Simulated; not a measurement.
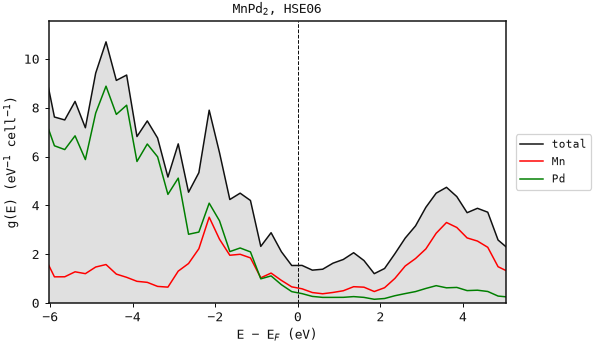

Describe the figure.

Density of states of MnPd2, space group P4_2/mnm (No. 136), 6 atoms in the cell, a structure borrowed from another compound. Computed with an electronic-structure code: DFT with HSE06, PAW plane waves, spin-polarised, 4×4×6 k mesh, 420 eV cutoff. Energies are counted from the Fermi level. The partial curves are projected on Löwdin-orthogonalised atomic shells.

It is a metal. The density of states at the Fermi level is about 1.5 per eV and cell (mean within 0.25 eV), or 0.26 per atom. The tallest peak in the window is at −4.7 eV; by projected weight it is Pd (85 %) and Mn (15 %).

The structure was built from a prototype or by substitution, so it need not be a known phase. The atoms aren't at rest in this cell (largest force 3.0 eV/Å), so the relaxed material can differ. The cell is at 99 GPa in this functional.

The run behind this (6 atoms in its input) took 4.3 min on 2 threads (processor not recorded). The program was a development build.
